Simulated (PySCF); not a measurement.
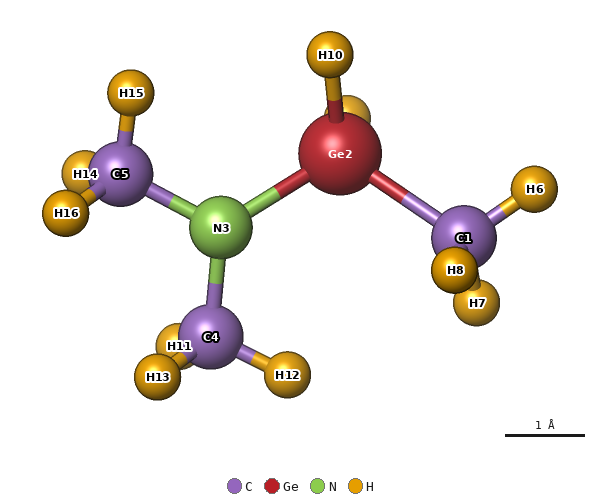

**Figure 1.** The input geometry (ball-and-stick view, seen at a tilt; atoms are numbered from 1 in the order of the input). Sticks mark near contacts.

# C₃H₁₁GeN: excited-state calculation

System: C₃H₁₁GeN.
Method: TDA B97-2/def2-SVPD, vertical, gas phase, core orbitals frozen in the response (PySCF 2.14.0).

The geometry comes from this level: GFN2-xTB. It belongs to a series of runs on one base structure; here: B97-2/def2-SVPD; 6 states, TDA; damp 0.2.

Log:
```
damping 0.20 in the first 6 cycles
final grid: 116752 points
cycle   1  E = -2252.7356048881  dE = -4.358e-01  |g| = 4.903e-01  |ddm| = 4.945e+00
cycle   2  E = -2252.7456445446  dE = -1.004e-02  |g| = 4.479e-01  |ddm| = 1.215e+00
cycle   3  E = -2252.7453733838  dE =  2.712e-04  |g| = 4.506e-01  |ddm| = 1.058e+00
cycle   4  E = -2252.7346416292  dE =  1.073e-02  |g| = 4.920e-01  |ddm| = 1.145e+00
cycle   5  E = -2252.7222089998  dE =  1.243e-02  |g| = 5.549e-01  |ddm| = 1.239e+00
cycle   6  E = -2252.5638835343  dE =  1.583e-01  |g| = 9.767e-01  |ddm| = 2.055e+00
cycle   7  E = -2252.2216567444  dE =  3.422e-01  |g| = 1.628e+00  |ddm| = 2.869e+00
cycle   8  E = -2252.7865322904  dE = -5.649e-01  |g| = 9.231e-02  |ddm| = 1.528e+00
cycle   9  E = -2252.7880103911  dE = -1.478e-03  |g| = 5.398e-02  |ddm| = 1.946e-01
cycle  10  E = -2252.7886398955  dE = -6.295e-04  |g| = 3.219e-03  |ddm| = 6.282e-02
cycle  11  E = -2252.7886416033  dE = -1.708e-06  |g| = 1.917e-03  |ddm| = 9.175e-03
cycle  12  E = -2252.7886424736  dE = -8.703e-07  |g| = 4.183e-04  |ddm| = 2.829e-03
cycle  13  E = -2252.7886425163  dE = -4.277e-08  |g| = 1.304e-04  |ddm| = 7.576e-04
cycle  14  E = -2252.7886425207  dE = -4.311e-09  |g| = 1.901e-05  |ddm| = 2.105e-04
cycle  15  E = -2252.7886425207  dE = -7.822e-11  |g| = 6.933e-06  |ddm| = 3.930e-05
converged SCF energy = -2252.7886425207

Static polarisability (au): isotropic 77.653, principal 67.469 77.514 87.977

Singlet excitations
state   eV       nm        f      main configurations
  1   5.4589    227.1   0.01364   H->L 0.71, H->L+1 0.24
  2   5.7205    216.7   0.02584   H->L+1 0.73, H->L 0.25
  3   6.0502    204.9   0.04860   H->L+2 0.91
  4   6.4402    192.5   0.00307   H->L+3 0.96
  5   6.8868    180.0   0.01505   H->L+4 0.96
  6   7.0837    175.0   0.00479   H->L+5 0.87, H->L+6 0.11
```

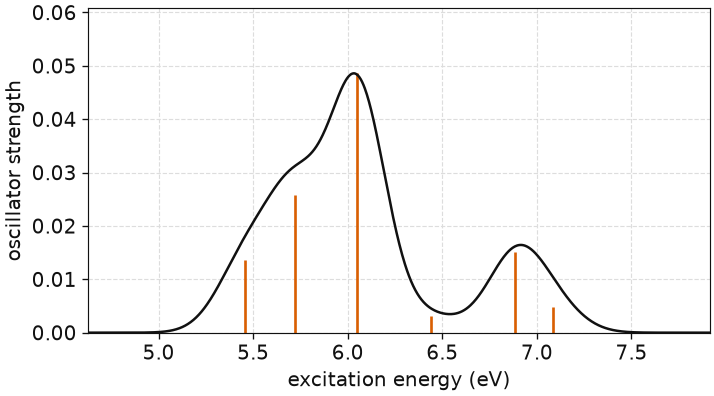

**Figure 2.** Computed excitations as sticks (degenerate states added up, dark ones marked on the axis), with a Gaussian envelope of 0.35 eV full width at half maximum, scaled to the tallest. Of the 6 states the lowest lies at 5.46 eV (f = 0.014); the strongest line is at 6.05 eV, or 205 nm (f = 0.049).

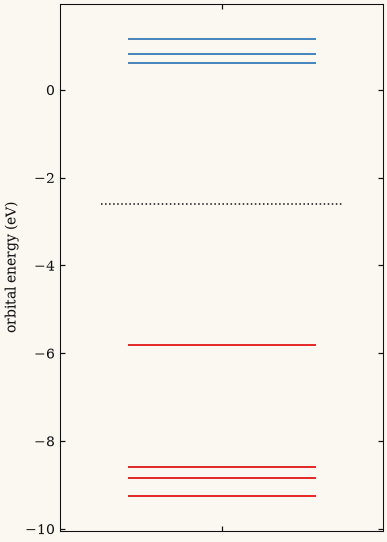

**Figure 3.** Orbital energies near the frontier; the dotted line parts filled from empty levels, and levels within 0.02 eV of each other stand side by side. Highest filled −5.81 eV, lowest empty 0.61 eV, 6.42 eV apart.

This output came from the following input.

Input:
```
{"job": {"kind": "uv", "xc": "B97-2", "basis": "def2-SVPD", "nstates": 6, "ntriplets": 0, "tda": true, "scf": {"damp": 0.2}}, "charge": 0, "multiplicity": 1}
C      2.336590    -0.577058     0.403427
Ge     0.967059     0.627565    -0.331345
N     -0.650418     0.218030     0.429375
C     -1.094697    -1.156422     0.495050
C     -1.761164     1.123971     0.238117
H      3.329611    -0.203042     0.169480
H      2.254005    -1.580067    -0.007303
H      2.241892    -0.639020     1.484349
H      0.993837     0.595761    -1.856471
H      1.178845     2.063955     0.066358
H     -1.617346    -1.476884    -0.416564
H     -0.237913    -1.809155     0.652011
H     -1.783457    -1.278827     1.336604
H     -2.303291     0.936649    -0.698346
H     -1.392606     2.148888     0.226236
H     -2.468545     1.014600     1.065097
```

The first line tells a small driver script what to run in PySCF; the rest is the geometry in Å.

Command:
```bash
OMP_NUM_THREADS=1 python <driver script> task.json out
```

Summary:

- outcome: converged
- total energy: −2252.788643 hartree
- HOMO: −5.81 eV
- LUMO: 0.61 eV
- dipole moment: 0.56 D
- mean polarisability: 77.65 a.u.
- lowest excitation: 5.46 eV
- hardware: 1 CPU thread, shared host
- wall time: 29 s
- peak memory: 0.91 GiB

Settings chosen away from the usual ones: B97-2/def2-SVPD; 6 states, TDA; damp 0.2. Spin–orbit coupling is left out, which matters for the heavy atoms.

Hardware: one thread of Arm Neoverse V1. The machine was shared with other jobs.
